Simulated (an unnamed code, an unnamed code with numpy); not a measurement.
# Carriers in Ga4Sb3As (ordered alloy, x = 0.75, cubic ordering, run in its primitive cell, cell built by hand), part 3 of 3

Aim: where do the bands of Ga4Sb3As (ordered alloy, x = 0.75, cubic ordering, run in its primitive cell, cell built by hand) have their extrema, how heavy are electrons and holes, and what Seebeck coefficient follows?

unnamed code; DFT r2SCAN, scalar-relativistic, plane waves, PAW; PAW set soft_1.

So far, gap on the ground-state mesh (eV): step 2 (a first look on a coarse mesh) 0.214; step 3 (relaxing the structure) 0.127; step 4 (tight relaxation) 0.128. The relaxed cell has a = 6.019 Å (conventional setting).

The structure was built from a prototype and need not be the compound's stable phase.

## Step 6: Curvature at the band edges

The curvature is taken from levels at small steps around each extremum, in 13 directions and at two step lengths.

input.yaml

```yaml
crystal:
  lattice:
    - [6.0188275064, 0.0, 0.0]
    - [0.0, 6.0188275064, 0.0]
    - [0.0, 0.0, 6.0188275064]
  atoms:
    - { symbol: Sb, position: [0.0, 0.0, 0.5] }
    - { symbol: Sb, position: [0.0, 0.5, 0.0] }
    - { symbol: Sb, position: [0.5, 0.0, 0.0] }
    - { symbol: As, position: [0.5, 0.5, 0.5] }
    - { symbol: Ga, position: [0.2589136339, 0.2589136339, 0.7410863661] }
    - { symbol: Ga, position: [0.2589136339, 0.7410863661, 0.2589136339] }
    - { symbol: Ga, position: [0.7410863661, 0.2589136339, 0.2589136339] }
    - { symbol: Ga, position: [0.7410863661, 0.7410863661, 0.7410863661] }
kpoints:
  mp_grid: { grid: [6, 6, 6] }
hamiltonian:
  xc: r2scan
  pseudopotentials: { kind: paw, paw: { folder: soft_1 } }
scf:
  occupations: { method: gaussian, width: 0.01 }
  n_extra_bands: 14
output:
  eigenvalues: true
  eigenstates:
    kpoints:
      - [-0.5, -0.5, -0.5]
      - [-0.492336591, -0.5, -0.5]
      - [-0.5, -0.492336591, -0.5]
      - [-0.5, -0.5, -0.492336591]
      - [-0.494581151, -0.494581151, -0.5]
      - [-0.494581151, -0.505418849, -0.5]
      - [-0.494581151, -0.5, -0.494581151]
      - [-0.494581151, -0.5, -0.505418849]
      [... 151 more points cut here ...]
checkpoint:
  read: start.run
  write: ck
  compress: false
  write_wavefunctions: false
  write_every: 100000
```

Run with:

```bash
> dft run input.yaml --threads 4 --pin off --max-ram 9216MiB --backend cpu --events-out ev --progress --plain --runs-dir out
```

Numbers of over 12 decimals in the logs are rounded to 6 here.

Output:

```text
[...]
Crystal: 8 atoms, lattice volume = 218.040 Å³
Basis set: ecut = 500 eV, 5497 PW (Γ), exchange–correlation on 180×180×180 points (64 copies of the dense FFT grid, shifted against one another)
Bands: 70, of which v1, the nominal top of the filled ones, is band 56 counted from 1 (55 counted from 0)
Symmetry: 24 space group operations
[...]
k-points: 20 of 216 (time reversal used)
[...]
SCF iter   3: F=-39525.388719 eV  HF=-39525.388719 eV  |F-HF|=9.60e-10  |Δ(HF+E_count)|=   1.35e-9  Δρ=7.21e-7  dr2=5.66e-10  dr2_τ=5.51e-11  ethr=1.71e-12  ⟨swp⟩=1.1  Hψ=3717  notcnv=0
SCF 1 converged in 3 iterations: F = -39525.388719 eV  dr2 = 5.66e-10
[...]
SCF converged after 3 iterations
Free energy (F): -39525.388719 eV
[...]
Internal energy: -39525.388719 eV  (E = F + TS)
E sigma→0 (E₀):  -39525.388719 eV
Fermi energy:    7.668756 eV
[...]
--- Band table (eV; the first three rows and the last of 20) ---
  k-point 0: bands = [... 52 lower, 4.9838, 7.6042, 7.6042, 7.6042, 7.9028, 8.8726, 8.8726, 8.8726, ... 10 higher]
  k-point 1: bands = [... 52 lower, 5.0124, 6.3555, 7.2518, 7.2518, 8.7236, 9.0715, 9.3759, 9.3759, ... 10 higher]
  k-point 2: bands = [... 52 lower, 5.3015, 5.3015, 6.5730, 6.5730, 8.8720, 9.6303, 10.0387, 10.3682, ... 10 higher]
  k-point 19: bands = [... 52 lower, 6.5350, 6.5350, 6.7304, 6.7304, 7.7325, 8.6079, 8.6079, 8.6079, ... 10 higher]
```

It took 2.8 min on 4 threads of Intel Xeon at 2.50GHz (Skylake/Cascade Lake), shared host; peak memory 2 GiB; 11 min of CPU time.

Numbers from this step:

| Property | Result |
| --- | --- |
| gap | 0.1283 eV |
| least direct gap at the extrema | 0.2986 eV |

Principal masses from central differences at 0.008 and 0.03 1/Å; none where several bands meet, where no mass tensor could be fitted or where the gap at the point is too small for a parabola. Band extrema:

| band | point | k1 | k2 | k3 | valleys in the zone | degeneracy | E - E_VBM (eV) | direct gap there (eV) | m1 (m_e) | m2 (m_e) | m3 (m_e) | DOS mass of one valley (m_e) | conductivity mass (m_e) | non-parabolicity (1/eV) |
| --- | --- | --- | --- | --- | --- | --- | --- | --- | --- | --- | --- | --- | --- | --- |
| conduction | R | -0.5 | -0.5 | -0.5 | 1 | 1 | 0.1283 | 1.002 | 0.13 | 0.13 | 0.13 | 0.13 | 0.13 | - |
| conduction | Γ | 0 | 0 | 0 | 1 | 1 | 0.2986 | 0.2986 | 0.0212 | 0.0212 | 0.0212 | 0.0212 | 0.0212 | 3.4 |
| valence | Γ | 0 | 0 | 0 | 1 | 3 | 0 | 0.2986 | - | - | - | - | - | - |

Cartesian directions of the cell. Directional masses, by row:

| band | point | branch from the edge | offset from the edge (eV) | m along 100 (m_e) | m along 010 (m_e) | m along 001 (m_e) | m along 110 (m_e) | m along 101 (m_e) | m along 011 (m_e) | m along 111 (m_e) |
| --- | --- | --- | --- | --- | --- | --- | --- | --- | --- | --- |
| conduction | R | 1 | 0 | 0.13 | 0.13 | 0.13 | 0.13 | 0.13 | 0.13 | 0.13 |
| conduction | Γ | 1 | 0 | 0.0212 | 0.0212 | 0.0212 | 0.0212 | 0.0212 | 0.0212 | 0.0212 |
| valence | Γ | 1 | 0 | 0.279 | 0.279 | 0.279 | 1.84 | 1.84 | 1.84 | 0.644 |
| valence | Γ | 2 | 0 | 0.279 | 0.279 | 0.279 | 0.279 | 0.279 | 0.279 | 0.644 |
| valence | Γ | 3 | 0 | 0.0202 | 0.0202 | 0.0202 | 0.0191 | 0.0191 | 0.0191 | 0.0187 |

Band alignment, in eV, zero at the valence-band maximum:

|  | energy (eV) |
| --- | --- |
| conduction R | 0.13 |
| conduction Γ | 0.30 |
| valence Γ | 0.00 |
| valence Γ | 0.00 |
| valence Γ | 0.00 |

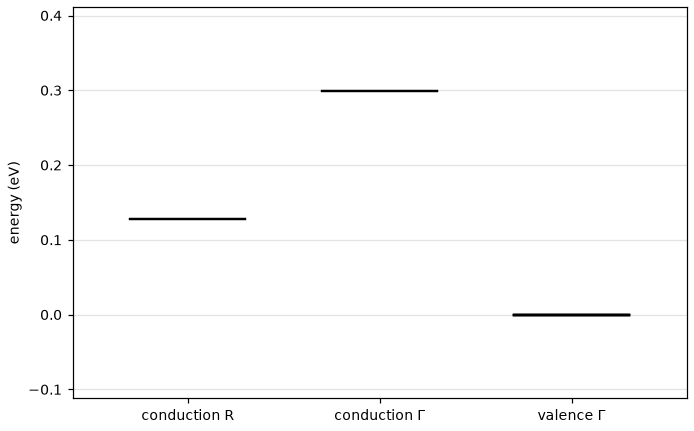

Band alignment.

The refined gap is 0.128 eV, within a few meV of the value on the ground-state mesh. The valence top is threefold here, which spin–orbit coupling would split.

## Step 7: Boltzmann transport at constant relaxation time

The bands are interpolated by star functions and summed on a fine mesh. With rigid bands and one relaxation time τ, the Seebeck coefficient is free of τ and the conductivities scale with it.

This step: DFT r2SCAN, scalar-relativistic, plane waves, PAW; PAW set soft_1 (unnamed code with numpy post-processing).

This step gave:

* hole density-of-states mass at 300 K: 0.654 m_e, all valleys
* electron density-of-states mass at 300 K: 0.134 m_e, all valleys; rough where light
* gap used: 0.1283 eV

Rigid bands, constant relaxation time; rows that the mesh does not resolve are left out; x, y and z agree. Transport, by row, the first 40 of 42 rows:

| T (K) | doping (cm^-3, + holes) | mu - E_VBM (eV) | S x (uV/K) | sigma/tau x (1/(Ω m s)) | kappa_e/tau x (W/(m K s)) | S² sigma/tau x (W/(m K² s)) | R_H, B along z (cm³/C) | Lorenz number (1e-8 V²/K²) | conductivity mass (m_e) | minority/majority carriers | mean S with tau ~ 1/DOS (uV/K) |
| --- | --- | --- | --- | --- | --- | --- | --- | --- | --- | --- | --- |
| 300 | -1.00e21 | 1.093 | -26.2 | 8.33e19 | 6.27e14 | 5.71e10 | -0.00495 | 2.51 | 0.338 | 5.70e-21 | 6 |
| 300 | -3.00e20 | 0.7809 | -27.5 | 3.14e19 | 2.36e14 | 2.38e10 | -0.0199 | 2.5 | 0.269 | 3.40e-15 | -0.5 |
| 300 | -1.00e20 | 0.5391 | -27.4 | 1.40e19 | 9.94e13 | 1.05e10 | -0.0763 | 2.38 | 0.202 | 1.20e-10 | -3.8 |
| 300 | -1.00e18 | 0.1323 | -203.6 | 2.19e17 | 3.01e12 | 9.07e9 | -5.35 | 4.59 | - | 0.074 | -186.3 |
| 300 | 1.00e18 | 0.0639 | 317 | 1.14e17 | 4.77e12 | 1.15e10 | 3.66 | 13.9 | - | 0.091 | -157.7 |
| 300 | 3.00e18 | 0.0369 | 365.3 | 2.66e17 | 3.44e12 | 3.55e10 | 2.66 | 4.3 | 0.321 | 0.012 | 97.7 |
| 300 | 1.00e19 | 0.0034 | 292.3 | 8.41e17 | 5.83e12 | 7.19e10 | 0.864 | 2.31 | 0.335 | 9.80e-4 | 168 |
| 300 | 3.00e19 | -0.0316 | 214.7 | 2.44e18 | 1.47e13 | 1.12e11 | 0.273 | 2.01 | 0.347 | 8.50e-5 | 132.3 |
| 300 | 1.00e20 | -0.0825 | 130.3 | 7.95e18 | 4.48e13 | 1.35e11 | 0.0733 | 1.88 | 0.354 | 3.50e-6 | 103.4 |
| 300 | 3.00e20 | -0.1716 | 59.8 | 2.33e19 | 1.62e14 | 8.32e10 | 0.0221 | 2.31 | 0.363 | 3.80e-8 | 34 |
| 300 | 1.00e21 | -0.3477 | 42.7 | 7.16e19 | 5.30e14 | 1.30e11 | 0.00589 | 2.47 | 0.394 | 1.20e-11 | 16.2 |
| 600 | -1.00e21 | 1.078 | -47.3 | 8.26e19 | 1.27e15 | 1.85e11 | -0.00496 | 2.56 | 0.341 | 4.70e-11 | 14.8 |
| 600 | -3.00e20 | 0.7693 | -48.1 | 3.14e19 | 4.80e14 | 7.28e10 | -0.02 | 2.54 | 0.269 | 6.20e-8 | 5.6 |
| 600 | -1.00e20 | 0.5269 | -60.5 | 1.35e19 | 1.94e14 | 4.94e10 | -0.0751 | 2.39 | 0.209 | 2.00e-5 | -11 |
| 600 | -3.00e19 | 0.334 | -102.3 | 4.79e18 | 6.83e13 | 5.02e10 | -0.236 | 2.37 | 0.177 | 0.0028 | -46 |
| 600 | -1.00e19 | 0.2232 | -134.7 | 1.89e18 | 4.42e13 | 3.42e10 | -0.574 | 3.91 | - | 0.067 | -98 |
| 600 | -3.00e18 | 0.1653 | -91.2 | 1.09e18 | 5.94e13 | 9.04e9 | -0.802 | 9.11 | - | 0.42 | -140.5 |
| 600 | -1.00e18 | 0.1479 | -45.1 | 9.59e17 | 6.71e13 | 1.95e9 | -0.743 | 11.7 | - | 0.75 | -152.9 |
| 600 | -1.00e17 | 0.1404 | -18.5 | 9.22e17 | 7.01e13 | 3.17e8 | -0.678 | 12.7 | - | 0.97 | -157.6 |
| 600 | 1.00e17 | 0.1387 | -12.3 | 9.15e17 | 7.07e13 | 1.38e8 | -0.66 | 12.9 | - | 0.97 | -158.5 |
| 600 | 1.00e18 | 0.1315 | 17.1 | 8.93e17 | 7.31e13 | 2.62e8 | -0.569 | 13.6 | - | 0.76 | -162.3 |
| 600 | 3.00e18 | 0.1167 | 83.8 | 8.85e17 | 7.56e13 | 6.22e9 | -0.33 | 14.2 | - | 0.45 | -166.8 |
| 600 | 1.00e19 | 0.0781 | 233.2 | 1.13e18 | 6.65e13 | 6.16e10 | 0.201 | 9.78 | - | 0.12 | -141 |
| 600 | 3.00e19 | 0.0224 | 269.8 | 2.50e18 | 5.22e13 | 1.82e11 | 0.209 | 3.49 | 0.344 | 0.016 | 19 |
| 600 | 1.00e20 | -0.055 | 195.9 | 7.85e18 | 9.83e13 | 3.01e11 | 0.0698 | 2.09 | 0.36 | 0.0011 | 119.8 |
| 600 | 3.00e20 | -0.157 | 121 | 2.29e19 | 3.09e14 | 3.35e11 | 0.0221 | 2.25 | 0.37 | 5.10e-5 | 70.3 |
| 600 | 1.00e21 | -0.337 | 76.5 | 7.20e19 | 1.01e15 | 4.22e11 | 0.00603 | 2.35 | 0.391 | 4.70e-7 | 36 |
| 900 | -3.00e20 | 0.749 | -73.8 | 3.10e19 | 7.41e14 | 1.69e11 | -0.0203 | 2.65 | 0.272 | 2.40e-5 | 5.5 |
| 900 | -1.00e20 | 0.5059 | -92.6 | 1.30e19 | 2.96e14 | 1.12e11 | -0.0735 | 2.52 | 0.216 | 0.0017 | -22.3 |
| 900 | -3.00e19 | 0.3144 | -122.3 | 4.98e18 | 1.70e14 | 7.44e10 | -0.21 | 3.8 | - | 0.061 | -70.1 |
| 900 | -1.00e19 | 0.2265 | -82.1 | 3.00e18 | 2.19e14 | 2.02e10 | -0.285 | 8.1 | - | 0.38 | -104.9 |
| 900 | -3.00e18 | 0.1945 | -31.3 | 2.62e18 | 2.50e14 | 2.56e9 | -0.258 | 10.6 | - | 0.75 | -117.9 |
| 900 | -1.00e18 | 0.1858 | -12.9 | 2.56e18 | 2.58e14 | 4.23e8 | -0.241 | 11.2 | - | 0.91 | -121.1 |
| 900 | -1.00e17 | 0.1819 | -4.2 | 2.54e18 | 2.61e14 | 44300000 | -0.231 | 11.4 | - | 0.99 | -122.5 |
| 900 | 1.00e17 | 0.1811 | -2.2 | 2.53e18 | 2.62e14 | 12500000 | -0.229 | 11.5 | - | 0.99 | -122.8 |
| 900 | 1.00e18 | 0.1773 | 6.7 | 2.51e18 | 2.64e14 | 1.12e8 | -0.219 | 11.7 | - | 0.91 | -124 |
| 900 | 3.00e18 | 0.1691 | 26.9 | 2.48e18 | 2.70e14 | 1.80e9 | -0.194 | 12.1 | - | 0.76 | -126.4 |
| 900 | 1.00e19 | 0.1428 | 96.1 | 2.51e18 | 2.78e14 | 2.32e10 | -0.0982 | 12.3 | - | 0.42 | -131.1 |
| 900 | 3.00e19 | 0.0871 | 214.1 | 3.26e18 | 2.47e14 | 1.50e11 | 0.0603 | 8.41 | - | 0.12 | -111.9 |
| 900 | 1.00e20 | -0.01 | 234.4 | 7.93e18 | 2.21e14 | 4.36e11 | 0.0595 | 3.1 | 0.36 | 0.012 | 29.8 |

Mean of the diagonal. Seebeck coefficient against p-type doping:

| p-type doping (cm^-3) | 300 K (μV/K) | 600 K (μV/K) | 900 K (μV/K) |
| --- | --- | --- | --- |
| 1.0e17 | - | -12.3 | -2.2 |
| 1.0e18 | 317 | 17.1 | 6.7 |
| 3.0e18 | 365 | 83.8 | 26.9 |
| 1.0e19 | 292 | 233 | 96.1 |
| 3.0e19 | 215 | 270 | 214 |
| 1.0e20 | 130 | 196 | 234 |
| 3.0e20 | 59.8 | 121 | 170 |
| 1.0e21 | 42.7 | 76.5 | 106 |

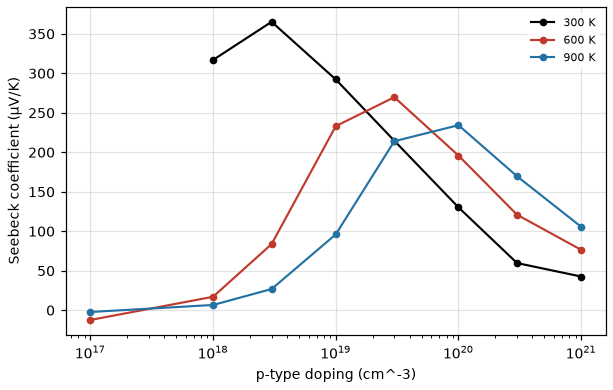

Seebeck coefficient, plotted against p-type doping.

The density of states has structure finer than the step of the table below, so its rows give means over 0.2 eV, whole bins alone (the curve runs from -1.5 to 1.62 eV). Peaks (eV: height): -1.44: 4.56, -1.16: 4.7, -0.94: 6.11, 1.56: 3.85.

Table of density of states by energy, zero at the valence-band maximum; means over each step:

| energy (eV) | density of states (states/eV/cell) |
| --- | --- |
| -1.4 | 4.04 |
| -1.2 | 3.74 |
| -1.0 | 4.43 |
| -0.8 | 2.53 |
| -0.6 | 1.70 |
| -0.4 | 1.45 |
| -0.2 | 0.644 |
| 0.0 | 0.141 |
| 0.2 | 0.0198 |
| 0.4 | 0.0664 |
| 0.6 | 0.142 |
| 0.8 | 0.282 |
| 1.0 | 0.583 |
| 1.2 | 1.46 |
| 1.4 | 2.51 |

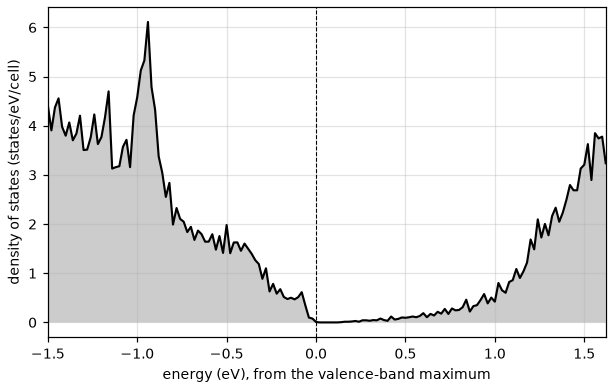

Density of states against energy.

The hot, lightly doped rows show conduction by both carriers. Its onset is set by the gap, which a semilocal level does not get right.

Settings: bands on 8×8×8 points, 274 star functions (5 a point), sums on 55×55×55; no shift of the gap.

The thermal density-of-states mass of electrons, 0.13 mₑ, agrees with 0.13 mₑ from the curvature and the valley count.

## Step 8: Results

| Quantity | Value |
| --- | --- |
| gap | 0.128 eV, indirect |
| valence-band maximum | Γ |
| conduction-band minimum | R |
| electron masses (mₑ) | 0.13, 0.13, 0.13 |
| hole masses along [100], from the top branch down (mₑ) | 0.279, 0.279, 0.0202 |
| hole masses along [111], from the top branch down (mₑ) | 0.644, 0.644, 0.0187 |
| Seebeck coefficient at 300 K, p-type 1e19 cm⁻³ (x, y, z) | 292, 292, 292 µV/K |

Ga4Sb3As (ordered alloy, x = 0.75, cubic ordering, run in its primitive cell, cell built by hand) has an indirect gap of 0.13 eV at this level, from Γ to R. The conduction valley is nearly isotropic. A second conduction valley lies only 0.170 eV higher and fills at high doping or temperature. The valence top is 3-fold degenerate, so holes have several branches whose masses depend on direction. Spin–orbit coupling, left out here, would split a branch off, which lowers the hole density of states and the p-type Seebeck coefficient. At 1e20 cm⁻³ and 300 K the power factor over τ is larger for holes, by a factor of 13; equal relaxation times are assumed, which favours heavy bands. At low doping and high temperature, carriers excited across this gap cut the Seebeck coefficient and raise the Lorenz number. Semilocal functionals usually give gaps that are too small, and light masses that are too light along with them. Spin–orbit coupling is left out, which can shift and split bands of the heavier elements. The PAW files were made for PBE, whichever functional acts on the valence electrons. One small ordered cell stands for the alloy; a random alloy has other splittings and another bowing.

[Launcher and loader lines and one remark on files are left out of these logs.]

[Logs are printed without paths, hosts, clocks, repeated set-up lines and the standing remarks that a program may print on its own settings, such as how far it seeks lower states.]

[Hosts, paths, dates, database ids (printed as entryN), source tags and the programs' standing remarks are cut or masked in the printed files.]
